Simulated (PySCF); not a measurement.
Run report: C₂H₆GeN₂, geometry relaxation

The run: geometry relaxation of C₂H₆GeN₂, SMILES N#C[CH2][GeH2][NH2]. Method and program: PBE0-D3(BJ)/def2-SVP geometry optimisation, gas phase (PySCF 2.14.0).

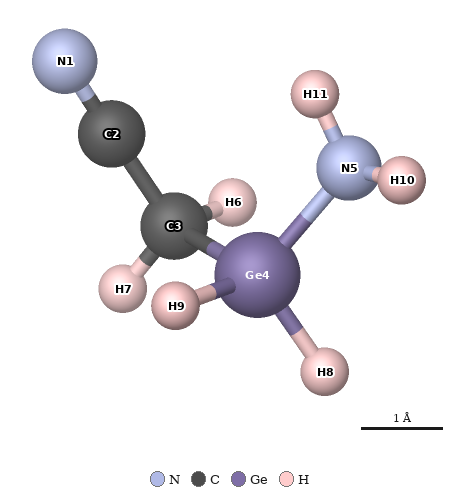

The input geometry (ball-and-stick view, seen at a tilt; atoms are numbered from 1 in the order of the input). Sticks mark near contacts.

### Input file
```
{"job": {"xc": "PBE0", "basis": "def2-SVP", "d3": "d3bj", "grid": 1, "shake": 0.01, "kind": "geom"}, "charge": 0, "multiplicity": 1}
N     -1.331850     2.437460     0.070340
C     -1.328890     1.343220    -0.192080
C     -1.254300    -0.049810    -0.486740
Ge     0.358030    -0.805840     0.502920
N      1.770180    -0.025170    -0.243340
H     -1.082550    -0.177780    -1.552490
H     -2.155180    -0.539050    -0.189000
H      0.477720    -2.272250     0.218980
H      0.143560    -0.596450     2.015940
H      2.681700    -0.329790     0.083080
H      1.759690     0.989620    -0.243270
```

The first line tells a small driver script what to run in PySCF; the rest is the geometry in Å.

Run on 1 CPU thread, shared host.

Run as:
```bash
OMP_NUM_THREADS=1 python <driver script> task.json out
```

### Output
```
step   0  E = -2265.43477698  max force = 0.091191
step   1  E = -2265.44155433  max force = 0.008657
step   2  E = -2265.44196845  max force = 0.002004
step   3  E = -2265.44201423  max force = 0.000801
step   4  E = -2265.44203487  max force = 0.000791
step   5  E = -2265.44205614  max force = 0.000913
step   6  E = -2265.44208043  max force = 0.000878
step   7  E = -2265.44209885  max force = 0.001138
step   8  E = -2265.44210921  max force = 0.000927
step   9  E = -2265.44211822  max force = 0.000435
optimisation converged
```

### Trajectory as extended XYZ (Å, eV, eV/Å), 10 frames, from step=0 to step=9
```
11
Properties=species:S:1:pos:R:3:forces:R:3 step=0 energy=-61645.62022
N    -1.3318    2.4375    0.0703   -0.0121   4.6892   1.1023
C    -1.3289    1.3432   -0.1921   -0.0494  -3.8196  -0.9154
C    -1.2543   -0.0498   -0.4867    1.6280  -0.1370   0.3799
Ge    0.3580   -0.8058    0.5029   -1.5575   0.0590   0.2052
N     1.7702   -0.0252   -0.2433    0.9614   0.7038  -0.5157
H    -1.0825   -0.1778   -1.5525    0.0371  -0.2268  -0.4357
H    -2.1552   -0.5391   -0.1890   -0.9468  -0.6598   0.2877
H     0.4777   -2.2723    0.2190   -0.0116  -0.7763  -0.1395
H     0.1436   -0.5965    2.0159   -0.0690   0.1183   0.0458
H     2.6817   -0.3298    0.0831    0.0306  -0.0793  -0.0124
H     1.7597    0.9896   -0.2433   -0.0108   0.1284  -0.0023
11
Properties=species:S:1:pos:R:3:forces:R:3 step=1 energy=-61645.80464
N    -1.2009    2.1313    0.1080   -0.0160  -0.3782  -0.0983
C    -1.2228    1.0037   -0.1731    0.0765   0.4352   0.1441
C    -1.1750   -0.4030   -0.4901   -0.2843  -0.3186  -0.0575
Ge    0.3738   -1.2803    0.3724    0.3457   0.1764  -0.1488
N     1.8271   -0.4399   -0.4105   -0.4451  -0.1412   0.1857
H    -1.0700   -0.5368   -1.5789   -0.0159   0.0084   0.0288
H    -2.1131   -0.9006   -0.1710    0.2063   0.1360  -0.0675
H     0.4176   -2.7881    0.0193   -0.0135   0.2292  -0.0058
H     0.2130   -1.0840    1.8974    0.0273  -0.0310   0.0016
H     2.7270   -0.8269   -0.1445    0.0924  -0.0042   0.0265
H     1.8406    0.5648   -0.2292    0.0267  -0.1120  -0.0089
11
Properties=species:S:1:pos:R:3:forces:R:3 step=2 energy=-61645.81591
N    -1.1993    2.1253    0.1052    0.0001  -0.0640  -0.0142
C    -1.2233    1.0003   -0.1750    0.0221   0.1003   0.0230
C    -1.1801   -0.4080   -0.4931   -0.0759  -0.1031  -0.0288
Ge    0.3766   -1.2673    0.3725    0.0806   0.0866  -0.0233
N     1.8216   -0.4442   -0.4046   -0.0885  -0.0473   0.0836
H    -1.0789   -0.5425   -1.5812    0.0057   0.0009   0.0074
H    -2.1112   -0.9013   -0.1711    0.0258   0.0296   0.0060
H     0.4184   -2.7584    0.0074   -0.0080  -0.0193  -0.0247
H     0.2263   -1.0845    1.9000   -0.0024  -0.0067  -0.0004
H     2.7220   -0.8366   -0.1404    0.0045   0.0123  -0.0114
H     1.8452    0.5572   -0.2201    0.0360   0.0107  -0.0172
11
Properties=species:S:1:pos:R:3:forces:R:3 step=3 energy=-61645.81715
N    -1.1929    2.1237    0.1009    0.0046   0.0222   0.0078
C    -1.2218    0.9990   -0.1773    0.0022  -0.0146  -0.0148
C    -1.1845   -0.4111   -0.4929   -0.0032  -0.0119  -0.0119
Ge    0.3769   -1.2634    0.3723    0.0086   0.0111  -0.0027
N     1.8209   -0.4419   -0.3980    0.0019   0.0126   0.0412
H    -1.0849   -0.5478   -1.5806    0.0011  -0.0038   0.0003
H    -2.1140   -0.9008   -0.1660   -0.0109   0.0031   0.0186
H     0.4166   -2.7532   -0.0018    0.0028  -0.0133  -0.0103
H     0.2261   -1.0877    1.9004   -0.0078  -0.0047   0.0001
H     2.7219   -0.8369   -0.1397   -0.0080  -0.0025  -0.0146
H     1.8529    0.5601   -0.2178    0.0089   0.0018  -0.0136
11
Properties=species:S:1:pos:R:3:forces:R:3 step=4 energy=-61645.81772
N    -1.1824    2.1240    0.0933    0.0050   0.0332   0.0089
C    -1.2182    0.9986   -0.1812   -0.0056  -0.0407  -0.0201
C    -1.1881   -0.4135   -0.4915    0.0240   0.0275  -0.0012
Ge    0.3764   -1.2627    0.3718   -0.0171  -0.0197   0.0026
N     1.8199   -0.4373   -0.3910    0.0291   0.0288   0.0132
H    -1.0918   -0.5539   -1.5790   -0.0065  -0.0094  -0.0013
H    -2.1172   -0.8987   -0.1575   -0.0130  -0.0014   0.0146
H     0.4176   -2.7511   -0.0111    0.0093  -0.0006  -0.0011
H     0.2224   -1.0950    1.9005   -0.0081  -0.0044   0.0003
H     2.7217   -0.8354   -0.1411   -0.0090  -0.0092  -0.0115
H     1.8569    0.5649   -0.2137   -0.0081  -0.0040  -0.0044
11
Properties=species:S:1:pos:R:3:forces:R:3 step=5 energy=-61645.81830
N    -1.1622    2.1259    0.0775    0.0031   0.0210   0.0033
C    -1.2101    0.9990   -0.1890   -0.0070  -0.0370  -0.0140
C    -1.1925   -0.4160   -0.4886    0.0369   0.0470   0.0058
Ge    0.3753   -1.2642    0.3707   -0.0310  -0.0348   0.0062
N     1.8172   -0.4290   -0.3806    0.0371   0.0289  -0.0163
H    -1.1045   -0.5647   -1.5756   -0.0140  -0.0144  -0.0012
H    -2.1214   -0.8928   -0.1419   -0.0087  -0.0007   0.0063
H     0.4224   -2.7497   -0.0254    0.0122   0.0098   0.0057
H     0.2155   -1.1100    1.9003   -0.0065  -0.0043   0.0009
H     2.7205   -0.8312   -0.1448   -0.0045  -0.0101  -0.0046
H     1.8572    0.5727   -0.2030   -0.0175  -0.0053   0.0079
11
Properties=species:S:1:pos:R:3:forces:R:3 step=6 energy=-61645.81896
N    -1.1251    2.1299    0.0464   -0.0009  -0.0024  -0.0052
C    -1.1941    1.0002   -0.2041   -0.0022  -0.0138  -0.0018
C    -1.1986   -0.4190   -0.4830    0.0354   0.0450   0.0084
Ge    0.3733   -1.2691    0.3683   -0.0334  -0.0359   0.0107
N     1.8113   -0.4145   -0.3648    0.0285   0.0175  -0.0451
H    -1.1283   -0.5842   -1.5688   -0.0180  -0.0161  -0.0006
H    -2.1273   -0.8799   -0.1139   -0.0023   0.0021  -0.0029
H     0.4329   -2.7488   -0.0486    0.0103   0.0158   0.0091
H     0.2046   -1.1379    1.8992   -0.0029  -0.0038   0.0007
H     2.7173   -0.8218   -0.1519    0.0041  -0.0064   0.0062
H     1.8514    0.5852   -0.1791   -0.0184  -0.0021   0.0206
11
Properties=species:S:1:pos:R:3:forces:R:3 step=7 energy=-61645.81946
N    -1.0753    2.1348    0.0008   -0.0059  -0.0208  -0.0096
C    -1.1714    1.0018   -0.2258    0.0062   0.0113   0.0068
C    -1.2054   -0.4222   -0.4752    0.0178   0.0229   0.0050
Ge    0.3707   -1.2770    0.3645   -0.0215  -0.0204   0.0139
N     1.8027   -0.3962   -0.3469    0.0096   0.0015  -0.0585
H    -1.1616   -0.6107   -1.5586   -0.0144  -0.0118   0.0008
H    -2.1334   -0.8599   -0.0769    0.0034   0.0052  -0.0076
H     0.4470   -2.7485   -0.0772    0.0043   0.0132   0.0067
H     0.1930   -1.1749    1.8969    0.0010  -0.0027   0.0011
H     2.7124   -0.8068   -0.1597    0.0098   0.0004   0.0166
H     1.8385    0.5996   -0.1421   -0.0102   0.0014   0.0248
11
Properties=species:S:1:pos:R:3:forces:R:3 step=8 energy=-61645.81974
N    -1.0448    2.1374   -0.0319   -0.0069  -0.0191  -0.0065
C    -1.1566    1.0026   -0.2412    0.0101   0.0192   0.0055
C    -1.2088   -0.4238   -0.4703   -0.0002  -0.0017   0.0003
Ge    0.3695   -1.2827    0.3618   -0.0063  -0.0020   0.0134
N     1.7972   -0.3851   -0.3387   -0.0063  -0.0078  -0.0477
H    -1.1840   -0.6284   -1.5514   -0.0056  -0.0053   0.0009
H    -2.1362   -0.8458   -0.0537    0.0046   0.0051  -0.0043
H     0.4557   -2.7490   -0.0931   -0.0007   0.0060   0.0010
H     0.1888   -1.1969    1.8949    0.0024  -0.0018   0.0007
H     2.7091   -0.7952   -0.1613    0.0089   0.0046   0.0196
H     1.8272    0.6069   -0.1154   -0.0001   0.0028   0.0173
11
Properties=species:S:1:pos:R:3:forces:R:3 step=9 energy=-61645.81999
N    -1.0368    2.1385   -0.0463   -0.0033  -0.0059  -0.0015
C    -1.1515    1.0027   -0.2483    0.0077   0.0123  -0.0004
C    -1.2090   -0.4246   -0.4690   -0.0116  -0.0169  -0.0032
Ge    0.3697   -1.2847    0.3607    0.0044   0.0097   0.0087
N     1.7956   -0.3820   -0.3401   -0.0122  -0.0096  -0.0223
H    -1.1920   -0.6362   -1.5489    0.0025   0.0002   0.0010
H    -2.1362   -0.8406   -0.0461    0.0031   0.0035   0.0017
H     0.4583   -2.7499   -0.0957   -0.0033  -0.0008  -0.0038
H     0.1908   -1.2015    1.8942    0.0018  -0.0011   0.0006
H     2.7079   -0.7893   -0.1564    0.0046   0.0053   0.0149
H     1.8205    0.6076   -0.1044    0.0061   0.0033   0.0043
```

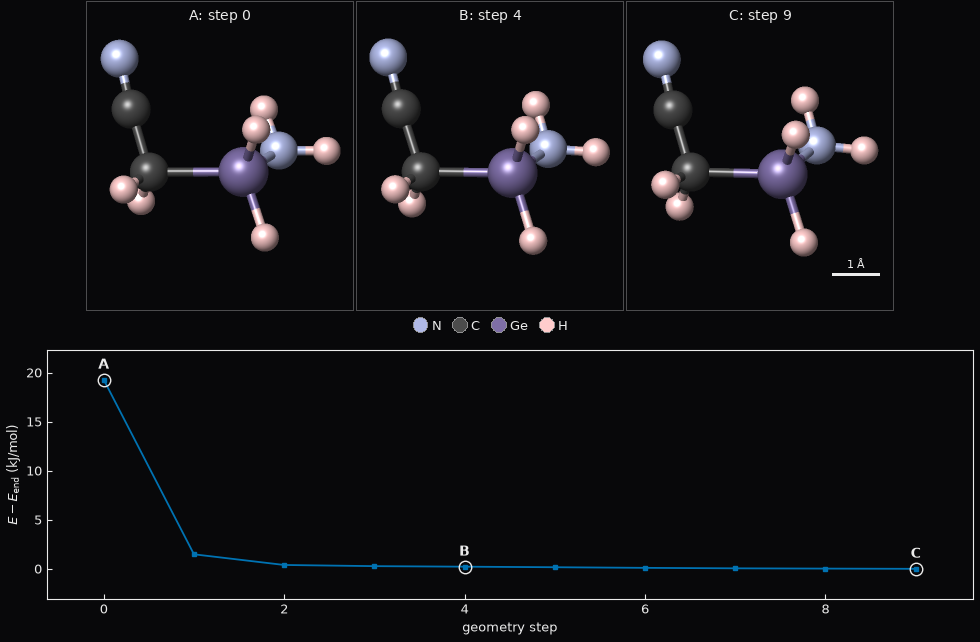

Frames of the relaxation (ball-and-stick view, seen at a tilt) above the curves, on which the letters mark them (steps are counted from 0).

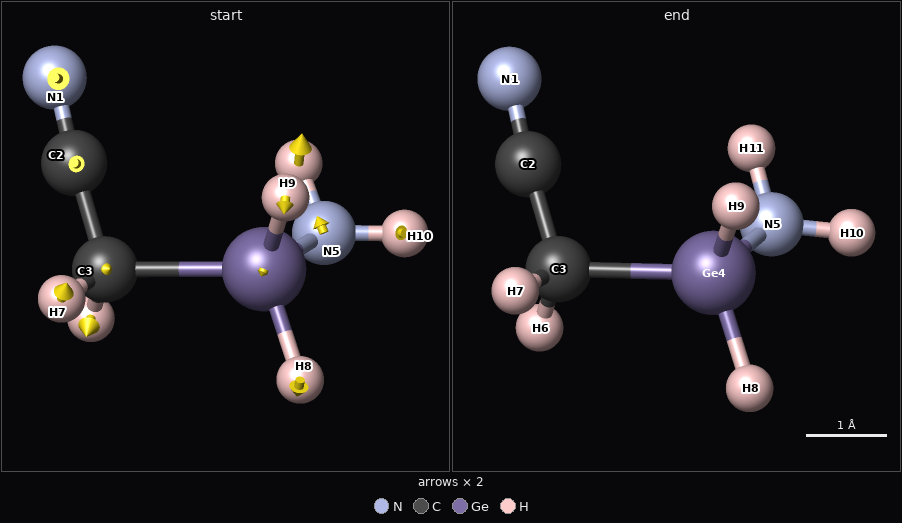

Before (left) and after (right) the relaxation, at one scale (ball-and-stick view, seen at a tilt). The yellow arrows give the displacements, magnified 2 times. The largest moves after the best rigid fit, 0.25 Å, are those of N1 and H11. By element the largest moves are H 0.25 Å, N 0.24 Å, C 0.11 Å, Ge 0.05 Å. Among the contacts that change: C3–Ge4 2.037 → 1.980 Å, Ge4–N5 1.778 → 1.827 Å, Ge4–H8 1.498 → 1.537 Å, N1–C2 1.125 → 1.159 Å. Among the angles that change: H6–C3–H7 110.7° → 108.5°. Over 9 geometry steps the energy falls by 19.3 kJ/mol. Largest force component: 4.7 eV/Å at the start, 0.022 eV/Å at the end. (Atoms are counted from 1 in the order of the input.)

### Key numbers

```json
{"quantity": "outcome", "value": "converged"}
{"quantity": "total energy", "value": "−2265.442118 hartree"}
{"quantity": "dipole moment", "value": "3.60 D"}
{"quantity": "point group", "value": "C1"}
{"quantity": "wall time", "value": "55 s"}
{"quantity": "peak memory", "value": "0.5 GiB"}
```

Hardware: one thread of Arm Neoverse V1. The machine was shared with other jobs.
